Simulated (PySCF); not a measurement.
# H$_{6}$N$_{3}$Si$_{2}$ (doublet): what the fields show

```yaml
atoms:
  - { symbol: N, position_ang: [2.1153, 0.1748, 0.1235] }
  - { symbol: Si, position_ang: [0.4952, 0.2905, 0.6752] }
  - { symbol: N, position_ang: [-0.4824, -1.1258, 0.7095] }
  - { symbol: Si, position_ang: [-1.7889, -0.5830, -0.2620] }
  - { symbol: N, position_ang: [-0.6411, 0.7275, -0.6281] }
  - { symbol: H, position_ang: [2.3553, -0.5737, -0.5063] }
  - { symbol: H, position_ang: [2.8536, 0.3177, 0.7898] }
  - { symbol: H, position_ang: [0.4181, 1.3213, 1.6917] }
  - { symbol: H, position_ang: [-2.0994, -1.4184, -1.4139] }
  - { symbol: H, position_ang: [-2.9391, 0.0556, 0.3588] }
  - { symbol: H, position_ang: [-0.2812, 0.8162, -1.5644] }
```

Geometry: GFN2-xTB.

The calculation used UKS B3LYP, pcH-1 on H N Si, non-relativistic, mean-field spin-orbit, GIAO in PySCF 2.14.0, density-fitted response routines.

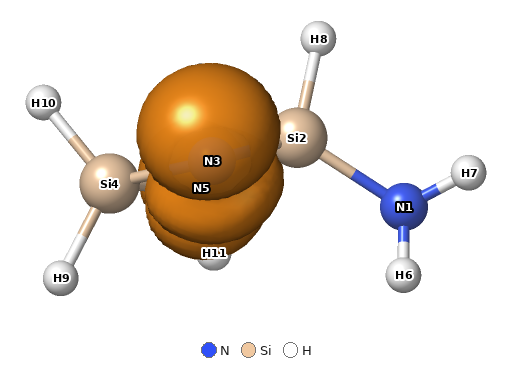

Figure 1. Isosurfaces of the spin density at +0.02 (orange) and −0.02 e/Å³ (purple), seen across its widest extent.

Q: Describe the spin distribution.

A: The unpaired spin (1 electron) lies mostly on N3 (about 0.6) and N5 (about 0.3), in electrons by Hirshfeld's partition.

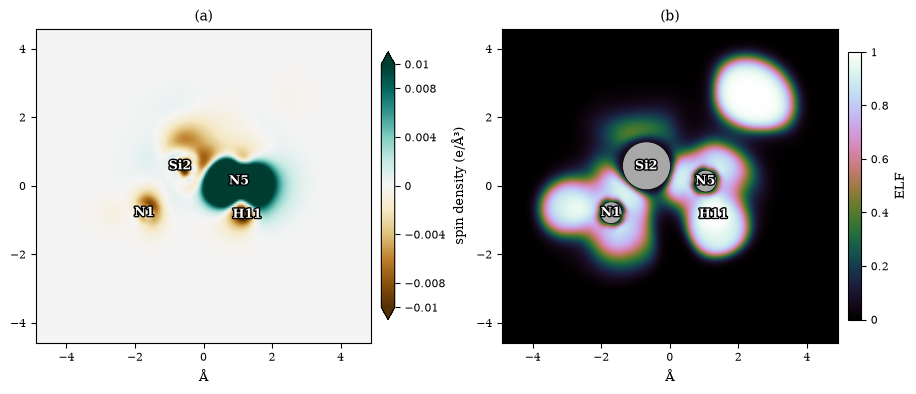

Figure 2. (a) spin density (α minus β); (b) ELF on the plane of atoms N1, Si2 and N5. Grey discs cover the atomic cores in the ELF map.

Q: Describe what can be read from this map.

A:
- The plane passes through N, Si and H nuclei.
- Si–N (1.72 Å): the ELF peaks at about 0.90 between the atoms (a polar covalent bond).
- N–H (1.01 Å): the ELF climbs to about 1 towards the hydrogen, as it does in any bond to H: an ordinary covalent bond to hydrogen.
- Si–N (1.78 Å): the ELF peaks at about 0.90 between the atoms: a shared but strongly polarised pair.

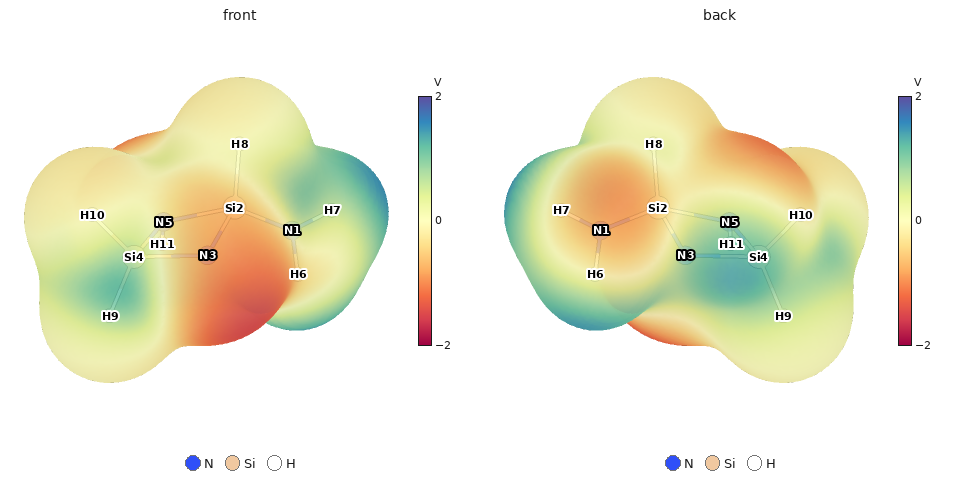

Figure 3. The molecular electrostatic potential painted on the density surface at 0.001 e/bohr³, seen from the front and from behind; the colour scale runs from red (negative) to blue (positive).

Q: Which sites attract a positive test charge, and which a negative one?

A: A positive charge is drawn to the negative regions and a negative charge to the positive ones. The most negative region (about −1.5 V) lies over N3, the most positive (about +1.5 V) over H7. N3 is a likely acceptor of a hydrogen bond.

Run time: the PySCF run behind this (11 atoms in its input) took 43 s of wall time on one thread of Arm Neoverse V1, with a peak memory of 0.7 GiB. The host was shared, so the time is rough.
